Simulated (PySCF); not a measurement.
**AlBCl$_{2}$H$_{2}$O$_{2}$ (SMILES [OH][Al]([OH])[B](Cl)Cl): density, localisation and related maps**

The calculation's input:

```
{"job": {"kind": "nmr", "xc": "PBE0", "basis": "pcSseg-1"}, "charge": 0, "multiplicity": 1}
O     -1.489769     1.171635     0.092962
Al    -0.123420     0.232031    -0.278320
O      0.682821     0.294223    -1.775001
B      0.607095    -1.082456     1.207037
Cl     2.166138    -1.869511     1.049446
Cl    -0.325129    -1.424222     2.651904
H     -1.956337     1.821926    -0.431279
H      0.484656     0.827843    -2.544636
```

Launched as:

```sh
OMP_NUM_THREADS=1 python cluster_run.py task.json out
```

Geometry: PBE0-D3(BJ)/def2-SVP.

All numbers below come from PBE0/pcSseg-1, SCF density, gas phase, non-relativistic in PySCF 2.14.0.

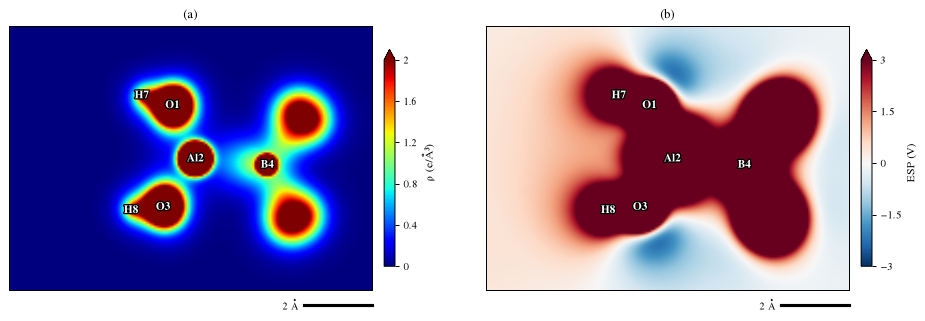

Figure 1. (a) total electron density; (b) electrostatic potential on the plane of atoms Al2, O3 and H8.

Q: Describe what can be read from this map.

A: Atoms in the plane: O, Al, B and H.
Al–O (1.70 Å): the density is about 0.85 e/Å³ at the midpoint.
Al–B (2.11 Å): the density is about 0.6 e/Å³ at the midpoint.
O–H (0.96 Å): ρ is about 3.7 e/Å³ halfway.
In this plane, outside the dense part of the molecule, the potential is most negative (−2.2 V) near O1 and O3.

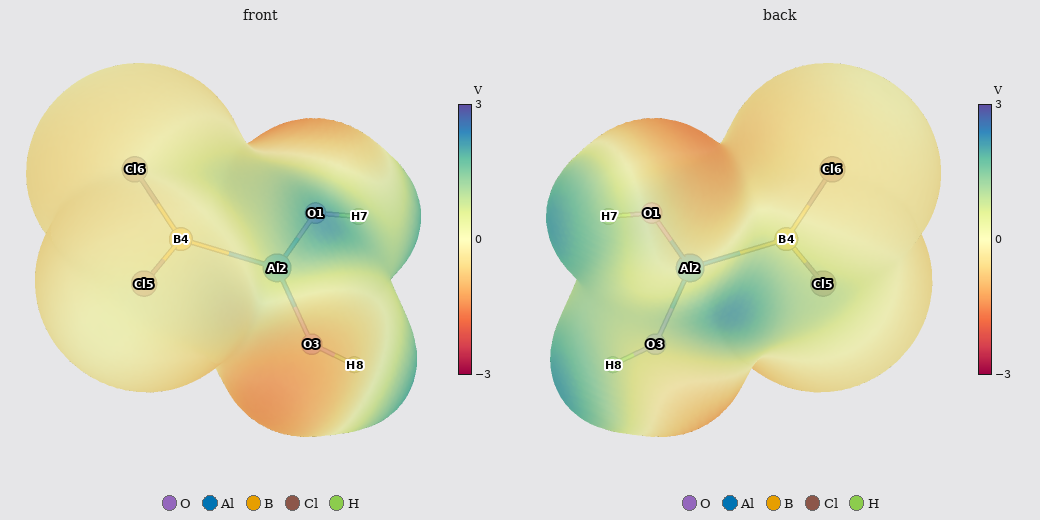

Figure 2. The molecular electrostatic potential painted on the density surface at 0.001 e/bohr³, seen from the front and from behind; red is negative and blue positive.

Q: Which sites attract a positive test charge, and which a negative one?

A: A positive charge is drawn to the negative regions and a negative charge to the positive ones. The most negative region (about −1.4 V, or −32 kcal/mol for a unit charge) lies over O1 and O3, the most positive (about +2.1 V, or +48 kcal/mol for a unit charge) over Al2, H7 and H8.

Q: How polar is the molecule by this calculation?

A: Its dipole moment is 3.08 D.

The PBE0/pcSseg-1 NMR shielding run behind this (8 atoms in its input) needed 14 s (wall time) on one thread of AMD EPYC 7R43, with a peak memory of 0.64 GiB. The host was shared with other jobs.
